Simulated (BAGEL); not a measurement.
**C2HCl2Si (SMILES C#C[Si](Cl)Cl): UHF/STO-3G (density fitting with qzvpp-jkfit)**

Aim: the vertical doublet–quartet gap of C2HCl2Si at UHF/STO-3G (density fitting with qzvpp-jkfit), from 2 runs. 

The calculation is run with BAGEL 1.2.2.

3 further runs of the same task are left out: 1 that didn't finish, 2 set aside as unsound or not needed.

## Step 1: Starting point

C2HCl2Si has 6 atoms, charge 0, and is taken as a doublet. As SMILES, `C#C[Si](Cl)Cl`. Geometry: relaxed at PBE0-D4/def2-TZVP.

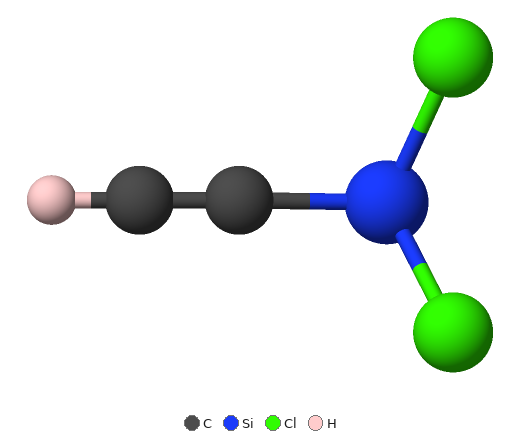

Viewed from a chosen angle; carbon dark grey, silicon blue, chlorine green, hydrogen pink.

## Step 2: A single-point energy at UHF/STO-3G (density fitting with qzvpp-jkfit)

The input, job.json:

```json
{ "bagel" : [

{
  "title" : "molecule",
  "basis" : "sto-3g",
  "df_basis" : "qzvpp-jkfit",
  "angstrom" : "true",
  "geometry" : [
    { "atom" : "C", "xyz" : [       1.324500,       0.483500,       1.111500 ] },
    { "atom" : "C", "xyz" : [       0.521500,       0.095400,       0.297200 ] },
    { "atom" : "Si", "xyz" : [      -0.504400,      -0.583800,      -1.021800 ] },
    { "atom" : "Cl", "xyz" : [      -1.914000,      -1.830600,      -0.226100 ] },
    { "atom" : "Cl", "xyz" : [      -1.406000,       0.937000,      -2.046300 ] },
    { "atom" : "H", "xyz" : [       2.020400,       0.834500,       1.839400 ] }
  ]
},

{
  "title" : "uhf",
  "nopen" : 1
},

{
  "title" : "print",
  "file" : "orbitals.molden",
  "orbitals" : "true"
}

]}
```

Launch:

```console
$ BAGEL_NUM_THREADS=1 BAGEL job.json > job.out
```

The log of the run:

```text
* using 1 threads per process

  ===============================================================
  ===============================================================

  *** Geometry ***

  { "atom" : "C", "xyz" : [      2.502942,      0.913683,      2.100431 ] },
  { "atom" : "C", "xyz" : [      0.985492,      0.180280,      0.561627 ] },
  { "atom" : "Si", "xyz" : [     -0.953178,     -1.103222,     -1.930922 ] },
  { "atom" : "Cl", "xyz" : [     -3.616936,     -3.459333,     -0.427267 ] },
  { "atom" : "Cl", "xyz" : [     -2.656955,      1.770673,     -3.866947 ] },
  { "atom" : "H", "xyz" : [      3.818003,      1.576976,      3.475962 ] },

  Number of auxiliary basis functions:      552

  Since a DF basis is specified, we compute 2- and 3-index integrals:
    o Being stored without compression. Storage requirement is 0.006 GB

  Number of basis functions:       38
  Number of electrons      :       61

    * METHOD: MOLECULE                             0.17

  *** Open-shell HF ***

  === Nuclear Repulsion ===
   293.7742620507

      * DIIS with orbital gradients will be used.

  === UHF iteration (sto-3g) ===
      0      -1270.05846095          0.01879106           0.07
      1      -1270.14186078          0.00625317           0.06
      2      -1270.14753099          0.00468555           0.06
      3      -1270.14971736          0.00098664           0.07
      4      -1270.15031649          0.00030152           0.06
      5      -1270.15052497          0.00010512           0.07
      6      -1270.15066701          0.00006260           0.06
      7      -1270.15076632          0.00005531           0.06
      8      -1270.15104938          0.00004712           0.06
      9      -1270.15124528          0.00004549           0.06
     10      -1270.15153949          0.00004378           0.06
     11      -1270.15264463          0.00005821           0.06
     12      -1270.15226406          0.00003158           0.06
     13      -1270.15287173          0.00002059           0.06
     14      -1270.15281708          0.00003257           0.06
     15      -1270.15313875          0.00005631           0.06
     16      -1270.15316301          0.00000942           0.06
     17      -1270.15315108          0.00001800           0.06
     18      -1270.15316336          0.00000139           0.06
     19      -1270.15316338          0.00000068           0.06
     20      -1270.15316341          0.00000026           0.06
     21      -1270.15316341          0.00000011           0.07
     22      -1270.15316341          0.00000006           0.06
     23      -1270.15316341          0.00000005           0.06
     24      -1270.15316341          0.00000004           0.06
     25      -1270.15316341          0.00000003           0.06
     26      -1270.15316341          0.00000001           0.06
     27      -1270.15316341          0.00000001           0.06
    * SCF iteration converged.

    * S^2 (UHF) is 0.9798

    * Permanent dipole moment:
           (   -1.316846,     0.172972,    -0.105025) a.u.

    * METHOD: UHF                                  1.86

    * METHOD: PRINT                                0.00

  ===============================================================
```

Wall time 2.2 s (1 thread of Intel Xeon 6975P-C (Granite Rapids), shared host); peak memory 0.085 GiB.

## Step 3: The quartet, same level

The input, job.json:

```json
{ "bagel": [

{
  "title": "molecule",
  "basis": "sto-3g",
  "df_basis": "qzvpp-jkfit",
  "angstrom": true,
  "geometry": [
    { "atom": "C", "xyz": [       1.324500,       0.483500,       1.111500 ] },
    { "atom": "C", "xyz": [       0.521500,       0.095400,       0.297200 ] },
    { "atom": "Si", "xyz": [      -0.504400,      -0.583800,      -1.021800 ] },
    { "atom": "Cl", "xyz": [      -1.914000,      -1.830600,      -0.226100 ] },
    { "atom": "Cl", "xyz": [      -1.406000,       0.937000,      -2.046300 ] },
    { "atom": "H", "xyz": [       2.020400,       0.834500,       1.839400 ] }
  ]
},

{ "title": "uhf", "nopen": 3 },

{ "title": "print", "file": "orbitals.molden", "orbitals": true }

]}
```

Launch:

```console
$ BAGEL_NUM_THREADS=1 BAGEL job.json > job.out
```

The log of the run:

```text
* using 1 threads per process

  ===============================================================
  ===============================================================

  *** Geometry ***

  { "atom" : "C", "xyz" : [      2.502942,      0.913683,      2.100431 ] },
  { "atom" : "C", "xyz" : [      0.985492,      0.180280,      0.561627 ] },
  { "atom" : "Si", "xyz" : [     -0.953178,     -1.103222,     -1.930922 ] },
  { "atom" : "Cl", "xyz" : [     -3.616936,     -3.459333,     -0.427267 ] },
  { "atom" : "Cl", "xyz" : [     -2.656955,      1.770673,     -3.866947 ] },
  { "atom" : "H", "xyz" : [      3.818003,      1.576976,      3.475962 ] },

  Number of auxiliary basis functions:      552

  Since a DF basis is specified, we compute 2- and 3-index integrals:
    o Being stored without compression. Storage requirement is 0.006 GB

  Number of basis functions:       38
  Number of electrons      :       61

    * METHOD: MOLECULE                             0.22

  *** Open-shell HF ***

  === Nuclear Repulsion ===
   293.7742620507

      * DIIS with orbital gradients will be used.

  === UHF iteration (sto-3g) ===
      0      -1269.85882426          0.01660253           0.07
      1      -1269.94194993          0.00396371           0.06
      2      -1269.95023721          0.00159030           0.06
      3      -1269.95203954          0.00069310           0.06
      4      -1269.95278032          0.00019533           0.06
      5      -1269.95295389          0.00009816           0.06
      6      -1269.95306622          0.00006893           0.06
      7      -1269.95316884          0.00005687           0.06
      8      -1269.95335343          0.00003807           0.06
      9      -1269.95345431          0.00002025           0.06
     10      -1269.95347107          0.00001067           0.06
     11      -1269.95347163          0.00000752           0.06
     12      -1269.95347214          0.00000560           0.06
     13      -1269.95347227          0.00000370           0.06
     14      -1269.95347230          0.00000303           0.06
     15      -1269.95347232          0.00000276           0.06
     16      -1269.95347235          0.00000254           0.06
     17      -1269.95347242          0.00000177           0.06
     18      -1269.95347246          0.00000113           0.06
     19      -1269.95347248          0.00000079           0.06
     20      -1269.95347250          0.00000060           0.06
     21      -1269.95347251          0.00000038           0.06
     22      -1269.95347252          0.00000019           0.06
     23      -1269.95347252          0.00000010           0.06
     24      -1269.95347252          0.00000008           0.06
     25      -1269.95347252          0.00000007           0.06
     26      -1269.95347252          0.00000007           0.06
     27      -1269.95347252          0.00000007           0.06
     28      -1269.95347252          0.00000006           0.06
     29      -1269.95347252          0.00000006           0.06
     30      -1269.95347252          0.00000005           0.06
     31      -1269.95347252          0.00000004           0.06
     32      -1269.95347252          0.00000003           0.06
     33      -1269.95347252          0.00000001           0.06
     34      -1269.95347252          0.00000001           0.06
    * SCF iteration converged.

    * S^2 (UHF) is 3.8111

    * Permanent dipole moment:
           (   -1.438034,     0.117105,    -0.223823) a.u.

    * METHOD: UHF                                  2.18

    * METHOD: PRINT                                0.00

  ===============================================================
```

It took 2.6 s on 1 thread of Intel Xeon 6975P-C (Granite Rapids), shared host; peak memory 0.085 GiB.

## Step 4: Outcome

At UHF/STO-3G (density fitting with qzvpp-jkfit):

| quantity | value |
| --- | --- |
| doublet: total energy | -1270.15316 Eh |
| doublet: dipole moment | 3.39 D |
| doublet: ⟨S²⟩ | 0.980 |
| quartet: total energy | -1269.95347 Eh |
| quartet: dipole moment | 3.71 D |
| quartet: ⟨S²⟩ | 3.811 |
| vertical energy of the quartet above the doublet | 5.434 eV |

In words: At this shape the quartet lies 5.43 eV (524 kJ/mol) above the doublet. In a minimal basis such a difference can be off by several eV, whatever the method. ⟨S²⟩ (doublet) is 0.98 where a pure doublet has 0.75: the reference is spin-contaminated.
